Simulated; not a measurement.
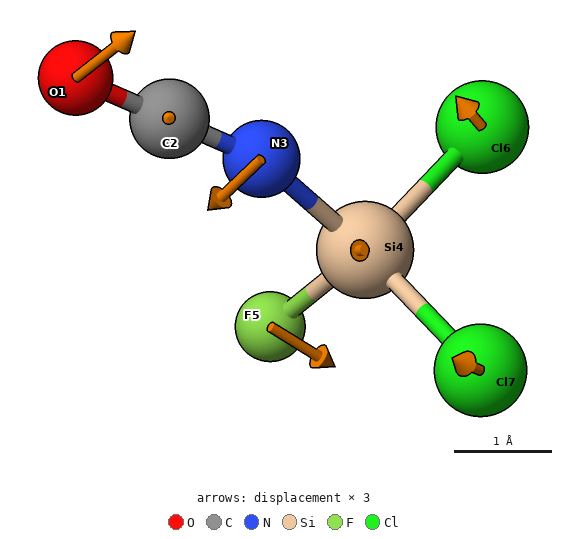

This is a relaxation of SiCNOCl2F (coarse preliminary run). The starting structure is drawn; orange arrows show the displacements, 3 times their true length. The two geometries are superimposed by the best rigid fit.

Style: ball-and-stick. Shown from a free direction.

The start comes from a force field.

The calculation used an electronic-structure code, RKS PBE-D4/def2-SVP. Settings: force threshold 0.03 eV/Å; at most 200 steps.

Question: What happened in the run?

Answer: The largest moves after the best rigid fit, 0.31 Å, are those of O1 and N3. Largest moves by element: O 0.31 Å, N 0.31 Å, F 0.31 Å, Cl 0.17 Å, Si 0.09 Å, C 0.04 Å. Near-neighbour distances that change, for instance: C2–N3 1.159 → 1.212 Å, Si4–Cl7 1.993 → 2.044 Å, N3–Si4 1.737 → 1.695 Å, Si4–Cl6 2.074 → 2.044 Å. Among the angles between lasting bonds that change: C2–N3–Si4 162.6° → 173.7°, N3–Si4–Cl7 114.8° → 110.4°, F5–Si4–Cl7 112.2° → 108.4°. Over 8 accepted moves (10 points after the start) the energy falls by 27.2 kJ/mol. Largest force component: 7.2 eV/Å at the start, 0.01 eV/Å at the end. The line search rejected the trial steps at points 5, 8 of the run, counted from 0. The forces were under the threshold at step 7 (counted from 0), but the run went on from there.

Cost: the run behind this (7 atoms in its input) took 15 s of wall time on 4 threads (processor not recorded). The program was a development build.
